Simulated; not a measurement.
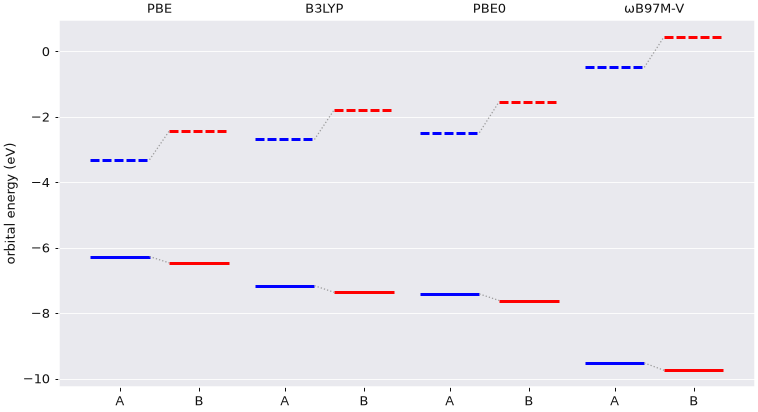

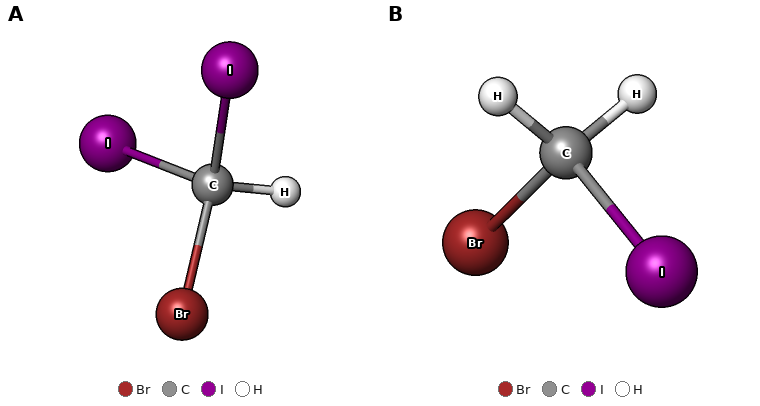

One change: A, CHBrI₂ (SMILES BrC(I)I), becomes B, CH₂BrI (SMILES BrCI). I on C is replaced by H. HOMO (solid) and LUMO (dashed) computed in def2-TZVPP at PBE0-D4/def2-TZVP geometries, both minima by their frequencies, gas phase. Empty levels above zero depend strongly on the basis.

What does the change do to HOMO and LUMO?

PBE: the HOMO falls by 0.19 eV, the LUMO rises by 0.88 eV, and the separation goes from 2.96 to 4.04 eV. B3LYP: the HOMO falls by 0.20 eV, the LUMO rises by 0.91 eV, and the separation goes from 4.47 to 5.58 eV. PBE0: the HOMO falls by 0.20 eV, the LUMO rises by 0.95 eV, and the separation goes from 4.93 to 6.08 eV. ωB97M-V: the HOMO falls by 0.22 eV, the LUMO rises by 0.94 eV, and the separation goes from 9.04 to 10.20 eV.

Do the functionals agree on the effect?

They agree on the direction for both levels; the HOMO shift lies between −0.22 and −0.19 eV and the LUMO shift between 0.88 and 0.95 eV, while the separations themselves differ by up to 6.2 eV between functionals.

Caveats: core potentials past krypton; spin-orbit coupling is left out, and with I it can shift these values.
